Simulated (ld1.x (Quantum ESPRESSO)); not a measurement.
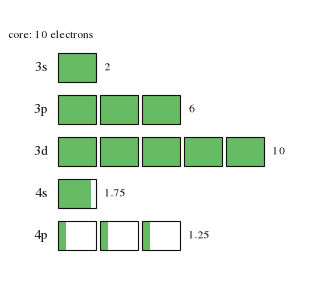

**Figure 1.** The valence shells of the reference configuration: a box for each of the 2l + 1 orbitals, shaded by the share of the shell that is filled, with the electron count at the right.

# Run report: Ga, pseudopotential generation (part 1 of 2)

System: gallium (Ga, Z = 31), core [Ne], reference valence 3s2 3p6 3d10 4s1.75 4p1.25, valence charge 21.
Method: TM potential, PBE, scalar-relativistic, made with ld1.x (Quantum ESPRESSO) 7.5.

Input file:
```
 &input
   title='Ga', zed=31., rel=1, dft='PBE', iswitch=3,
   config='[Ar] 3d10 4s1.75 4p1.25',
   nld=3, rlderiv=1.35, eminld=-13.0, emaxld=5.0, deld=0.04
 /
 &inputp
   pseudotype=2, tm=.true., lloc=-1, rcloc=1.10,
   nlcc=.true., rcore=0.90,
   file_pseudopw='Ga.UPF', file_wfcaegen='ae.wfc', file_wfcncgen='nc.wfc', file_beta='beta', file_chi='chi'
 /
3
3S  1  0   2.00   0.00  0.90  0.90  0.0
3P  2  1   6.00   0.00  1.10  1.10  0.0
3D  3  2  10.00   0.00  1.25  1.25  0.0
 &test
   configts(1)='3s2 3p6 3d10 4s1.75 4p1.25'
 /
```

Input of the test run:
```
 &input
   title='Ga', zed=31., rel=1, dft='PBE', iswitch=2,
   config='[Ar] 3d10 4s1.75 4p1.25'
 /
 &test
   file_pseudo='Ga.UPF', nconf=8,
   configts(1)='3s2 3p6 3d10 4s1.75 4p1.25',
   configts(2)='3s2 3p6 3d10 4s2 4p1',
   configts(3)='3s2 3p6 3d10 4s2 4p0',
   configts(4)='3s2 3p6 3d10 4s1 4p0',
   configts(5)='3s2 3p6 3d10 4s1 4p1',
   configts(6)='3s2 3p6 3d9 4s0 4p0',
   configts(7)='3s2 3p6 3d9 4s2 4p1',
   configts(8)='3s1 3p6 3d10 4s2 4p1'
 /
```

Launched with:
```bash
ld1.x < Ga.in > Ga.out
```

The program's output:
```
     Program LD1 v.7.5
     --------------------------- All-electron run ----------------------------

     Ga
     scalar relativistic calculation

     atomic number is 31.00
     dft =PBE   lsd =0 sic =0 latt =0  beta=0.20 tr2=1.0E-14
     Exchange-correlation= PBE
                           (   1   4   3   4   0   0   0)
     mesh =1205 r(mesh) = 101.09016 a.u. xmin = -7.00 dx = 0.01250
     1 Ry =  13.60569312 eV, c = 137.03599908

     n l     nl                  e(Ry)          e(Ha)          e(eV)
     1 0     1S 1( 2.00)      -751.9260      -375.9630    -10230.4744
     2 0     2S 1( 2.00)       -92.8149       -46.4075     -1262.8116
     2 1     2P 1( 6.00)       -80.7988       -40.3994     -1099.3241
     3 0     3S 1( 2.00)       -10.9242        -5.4621      -148.6319
     3 1     3P 1( 6.00)        -7.3032        -3.6516       -99.3651
     3 2     3D 1(10.00)        -1.4440        -0.7220       -19.6471
     4 0     4S 1( 1.75)        -0.6792        -0.3396        -9.2412
     4 1     4P 1( 1.25)        -0.2046        -0.1023        -2.7832

     final scf error:  5.2E-15 reached in  28 iterations

     Etot =   -3887.761291 Ry,   -1943.880645 Ha,  -52895.687057 eV

     Ekin =    3953.856252 Ry,    1976.928126 Ha,   53794.954815 eV
     Encl =   -9367.937182 Ry,   -4683.968591 Ha, -127457.278500 eV
     Eh   =    1677.226365 Ry,     838.613183 Ha,   22819.827225 eV
     Exc  =    -150.906725 Ry,     -75.453363 Ha,   -2053.190597 eV

     normalization and overlap integrals

     s(1S/1S) =  1.000000  <r> =   0.0486  <r2> =    0.0032  r(max) =   0.0319
     s(2S/2S) =  1.000000  <r> =   0.2178  <r2> =    0.0560  r(max) =   0.1833
     s(2P/2P) =  1.000000  <r> =   0.1907  <r2> =    0.0446  r(max) =   0.1464
     s(3S/3S) =  1.000000  <r> =   0.6518  <r2> =    0.4906  r(max) =   0.5647
     s(3P/3P) =  1.000000  <r> =   0.6791  <r2> =    0.5441  r(max) =   0.5647
     s(3D/3D) =  1.000000  <r> =   0.8095  <r2> =    0.8597  r(max) =   0.5305
     s(4S/4S) =  1.000000  <r> =   2.3289  <r2> =    6.3107  r(max) =   1.8984
     s(4P/4P) =  1.000000  <r> =   3.3636  <r2> =   13.6697  r(max) =   2.5307

     ------------------------ End of All-electron run ------------------------

     --------------------- Generating NC pseudopotential ---------------------

      Generating local potential from pseudized AE potential:
      Matching radius rcloc =   1.1000

      Local pseudo, rcloc= 1.095 Estimated cut-off energy=    20.62 Ry

      Computing core charge for nlcc:
     Message from routine set_rho_core:
     d rho/ d r > 0

      Wfc   3S  rcut= 0.897  Using Troullier-Martins method

      Wfc   3P  rcut= 1.095  Using Troullier-Martins method

      Wfc   3D  rcut= 1.241  Using Troullier-Martins method

     ------------------- End of pseudopotential generation -------------------

     --------------------------- All-electron run ----------------------------

     Ga
     scalar relativistic calculation

     atomic number is 31.00
     dft =PBE   lsd =0 sic =0 latt =0  beta=0.20 tr2=1.0E-14
     Exchange-correlation= PBE
                           (   1   4   3   4   0   0   0)
     mesh =1205 r(mesh) = 101.09016 a.u. xmin = -7.00 dx = 0.01250
     1 Ry =  13.60569312 eV, c = 137.03599908

     n l     nl                  e(Ry)          e(Ha)          e(eV)
     1 0     1S 1( 2.00)      -751.9260      -375.9630    -10230.4744
     2 0     2S 1( 2.00)       -92.8149       -46.4075     -1262.8116
     2 1     2P 1( 6.00)       -80.7988       -40.3994     -1099.3241
     3 0     3S 1( 2.00)       -10.9242        -5.4621      -148.6319
     3 1     3P 1( 6.00)        -7.3032        -3.6516       -99.3651
     3 2     3D 1(10.00)        -1.4440        -0.7220       -19.6471
     4 0     4S 1( 1.75)        -0.6792        -0.3396        -9.2412
     4 1     4P 1( 1.25)        -0.2046        -0.1023        -2.7832

     final scf error:  5.2E-15 reached in  28 iterations

     Etot =   -3887.761291 Ry,   -1943.880645 Ha,  -52895.687057 eV

     Ekin =    3953.856252 Ry,    1976.928126 Ha,   53794.954815 eV
     Encl =   -9367.937182 Ry,   -4683.968591 Ha, -127457.278500 eV
     Eh   =    1677.226365 Ry,     838.613183 Ha,   22819.827225 eV
     Exc  =    -150.906725 Ry,     -75.453363 Ha,   -2053.190597 eV

     normalization and overlap integrals

     s(1S/1S) =  1.000000  <r> =   0.0486  <r2> =    0.0032  r(max) =   0.0319
     s(2S/2S) =  1.000000  <r> =   0.2178  <r2> =    0.0560  r(max) =   0.1833
     s(2P/2P) =  1.000000  <r> =   0.1907  <r2> =    0.0446  r(max) =   0.1464
     s(3S/3S) =  1.000000  <r> =   0.6518  <r2> =    0.4906  r(max) =   0.5647
     s(3P/3P) =  1.000000  <r> =   0.6791  <r2> =    0.5441  r(max) =   0.5647
     s(3D/3D) =  1.000000  <r> =   0.8095  <r2> =    0.8597  r(max) =   0.5305
     s(4S/4S) =  1.000000  <r> =   2.3289  <r2> =    6.3107  r(max) =   1.8984
     s(4P/4P) =  1.000000  <r> =   3.3636  <r2> =   13.6697  r(max) =   2.5307

     ------------------------ End of All-electron run ------------------------

     Computing logarithmic derivative in   1.34620
     Computing logarithmic derivative in   1.34620
     Computing the partial wave expansion
     R is outside the sphere for l=    0 j= 0.00
     R is outside the sphere for l=    1 j= 0.00
     R is outside the sphere for l=    2 j= 0.00

     ---------------------- Testing the pseudopotential ----------------------

     Ga
     scalar relativistic calculation

     atomic number is 31.00   valence charge is 21.00
     dft =PBE   lsd =0 sic =0 latt =0  beta=0.20 tr2=1.0E-14
     mesh =1205 r(mesh) = 101.09016 xmin = -7.00 dx = 0.01250

     n l     nl             e AE (Ry)        e PS (Ry)    De AE-PS (Ry)
     1 0     3S   1( 2.00)      -10.92424      -10.92429        0.00005
     2 1     3P   1( 6.00)       -7.30320       -7.30321        0.00001
     3 2     3D   1(10.00)       -1.44404       -1.44405        0.00001
     2 0     4S   1( 1.75)       -0.67921       -0.61900       -0.06021  !
     3 1     4P   1( 1.25)       -0.20456       -0.20253       -0.00203

     eps = 6.7E-15  iter = 22

     Etot =   -3887.761291 Ry,   -1943.880645 Ha,  -52895.687057 eV
     Etotps =  -605.990585 Ry,    -302.995292 Ha,   -8244.921934 eV

     Ekin =     282.760811 Ry,     141.380406 Ha,    3847.156827 eV
     Encl =   -1069.610828 Ry,    -534.805414 Ha,  -14552.796682 eV
     Ehrt =     437.518654 Ry,     218.759327 Ha,    5952.744541 eV
     Ecxc =    -148.027163 Ry,     -74.013582 Ha,   -2014.012155 eV
     (Ecc =     -99.492321 Ry,     -49.746161 Ha,   -1353.661991 eV)
     Epseu=    -108.632060 Ry,     -54.316030 Ha,   -1478.014465 eV

     ---------------------- End of pseudopotential test ----------------------
```

Output of the test run (extracts):
```
     ---------------------- Testing the pseudopotential ----------------------

     Ga
     scalar relativistic calculation

     atomic number is 31.00   valence charge is 21.00
     dft =PBE   lsd =0 sic =0 latt =0  beta=0.20 tr2=1.0E-14
     mesh =1205 r(mesh) = 101.09016 xmin = -7.00 dx = 0.01250

     n l     nl             e AE (Ry)        e PS (Ry)    De AE-PS (Ry)
     1 0     3S   1( 2.00)      -10.92424      -10.92429        0.00005
     2 1     3P   1( 6.00)       -7.30320       -7.30321        0.00001
     3 2     3D   1(10.00)       -1.44404       -1.44405        0.00001
     2 0     4S   1( 1.75)       -0.67921       -0.61900       -0.06021  !
     3 1     4P   1( 1.25)       -0.20456       -0.20253       -0.00203

     eps = 5.8E-15  iter = 22

     Etot =   -3887.761291 Ry,   -1943.880645 Ha,  -52895.687057 eV
     Etotps =  -605.990585 Ry,    -302.995292 Ha,   -8244.921932 eV

     Ekin =     282.760811 Ry,     141.380406 Ha,    3847.156828 eV
     Encl =   -1069.610828 Ry,    -534.805414 Ha,  -14552.796681 eV
     Ehrt =     437.518654 Ry,     218.759327 Ha,    5952.744541 eV
     Ecxc =    -148.027163 Ry,     -74.013582 Ha,   -2014.012155 eV
     (Ecc =     -99.492321 Ry,     -49.746161 Ha,   -1353.661991 eV)
     Epseu=    -108.632059 Ry,     -54.316030 Ha,   -1478.014465 eV

     ---------------------- End of pseudopotential test ----------------------

     ---------------------- Testing the pseudopotential ----------------------

     Ga
     scalar relativistic calculation

     atomic number is 31.00   valence charge is 21.00
     dft =PBE   lsd =0 sic =0 latt =0  beta=0.20 tr2=1.0E-14
     mesh =1205 r(mesh) = 101.09016 xmin = -7.00 dx = 0.01250

     n l     nl             e AE (Ry)        e PS (Ry)    De AE-PS (Ry)
     1 0     3S   1( 2.00)      -10.88704      -10.89438        0.00733  !
     2 1     3P   1( 6.00)       -7.26602       -7.27323        0.00721  !
     3 2     3D   1(10.00)       -1.40782       -1.41442        0.00659  !
     2 0     4S   1( 2.00)       -0.65769       -0.60128       -0.05641  !
     3 1     4P   1( 1.00)       -0.18956       -0.19007        0.00051

     eps = 3.3E-15  iter = 20

     Etot =   -3887.879138 Ry,   -1943.939569 Ha,  -52897.290452 eV
     Etotps =  -606.094051 Ry,    -303.047025 Ha,   -8246.329656 eV
     dEtot_ae =      -0.117847 Ry
     dEtot_ps =      -0.103466 Ry,   Delta E=      -0.014382 Ry

     Ekin =     282.629430 Ry,     141.314715 Ha,    3845.369287 eV
     Encl =   -1070.223254 Ry,    -535.111627 Ha,  -14561.129174 eV
     Ehrt =     438.107729 Ry,     219.053864 Ha,    5960.759314 eV
     Ecxc =    -148.053410 Ry,     -74.026705 Ha,   -2014.369266 eV
     (Ecc =     -99.492321 Ry,     -49.746161 Ha,   -1353.661991 eV)
     Epseu=    -108.554544 Ry,     -54.277272 Ha,   -1476.959817 eV

     ---------------------- End of pseudopotential test ----------------------

     ---------------------- Testing the pseudopotential ----------------------

     Ga
     scalar relativistic calculation

     atomic number is 31.00   valence charge is 21.00
     dft =PBE   lsd =0 sic =0 latt =0  beta=0.20 tr2=1.0E-14
     mesh =1205 r(mesh) = 101.09016 xmin = -7.00 dx = 0.01250

     n l     nl             e AE (Ry)        e PS (Ry)    De AE-PS (Ry)
     1 0     3S   1( 2.00)      -11.49565      -11.50870        0.01305  !
     2 1     3P   1( 6.00)       -7.87490       -7.88750        0.01260  !
     3 2     3D   1(10.00)       -2.01549       -2.02719        0.01171  !
     2 0     4S   1( 2.00)       -1.20034       -1.15125       -0.04909  !
     3 1     4P   1( 0.00)       -0.66647       -0.68734        0.02086  !

     eps = 7.0E-16  iter = 11

     Etot =   -3887.461073 Ry,   -1943.730537 Ha,  -52891.602393 eV
     Etotps =  -605.666143 Ry,    -302.833072 Ha,   -8240.507682 eV
     dEtot_ae =       0.300217 Ry
     dEtot_ps =       0.324441 Ry,   Delta E=      -0.024224 Ry

     Ekin =     282.309370 Ry,     141.154685 Ha,    3841.014659 eV
     Encl =   -1057.437434 Ry,    -528.718717 Ha,  -14387.169217 eV
     Ehrt =     425.660511 Ry,     212.830255 Ha,    5791.406286 eV
     Ecxc =    -147.579615 Ry,     -73.789808 Ha,   -2007.922956 eV
     (Ecc =     -99.492321 Ry,     -49.746161 Ha,   -1353.661991 eV)
     Epseu=    -108.618976 Ry,     -54.309488 Ha,   -1477.836454 eV

     ---------------------- End of pseudopotential test ----------------------

     ---------------------- Testing the pseudopotential ----------------------

     Ga
     scalar relativistic calculation

     atomic number is 31.00   valence charge is 21.00
     dft =PBE   lsd =0 sic =0 latt =0  beta=0.20 tr2=1.0E-14
     mesh =1205 r(mesh) = 101.09016 xmin = -7.00 dx = 0.01250

     n l     nl             e AE (Ry)        e PS (Ry)    De AE-PS (Ry)
     1 0     3S   1( 2.00)      -12.38148      -12.36613       -0.01535  !
     2 1     3P   1( 6.00)       -8.76072       -8.74497       -0.01576  !
     3 2     3D   1(10.00)       -2.89274       -2.87948       -0.01326  !
     2 0     4S   1( 1.00)       -1.91606       -1.86057       -0.05549  !
     3 1     4P   1( 0.00)       -1.30377       -1.33703        0.03326  !

     eps = 5.1E-15  iter = 12

     Etot =   -3885.908206 Ry,   -1942.954103 Ha,  -52870.474558 eV
     Etotps =  -604.165539 Ry,    -302.082769 Ha,   -8220.090919 eV
     dEtot_ae =       1.853084 Ry
     dEtot_ps =       1.825046 Ry,   Delta E=       0.028039 Ry

     Ekin =     282.433016 Ry,     141.216508 Ha,    3842.696937 eV
     Encl =   -1039.641521 Ry,    -519.820761 Ha,  -14145.043498 eV
     Ehrt =     409.122698 Ry,     204.561349 Ha,    5566.397881 eV
     Ecxc =    -146.911821 Ry,     -73.455911 Ha,   -1998.837154 eV
     (Ecc =     -99.492321 Ry,     -49.746161 Ha,   -1353.661991 eV)
     Epseu=    -109.167910 Ry,     -54.583955 Ha,   -1485.305085 eV

     ---------------------- End of pseudopotential test ----------------------
```

(Continued in part 2.) Outcome of the run: generated; the pseudo-atom misses its reference levels by up to 0.82 eV (4s, which has no pseudo-wave of its own).

The run behind this took 1.3 s (wall time) on one thread (processor not recorded).
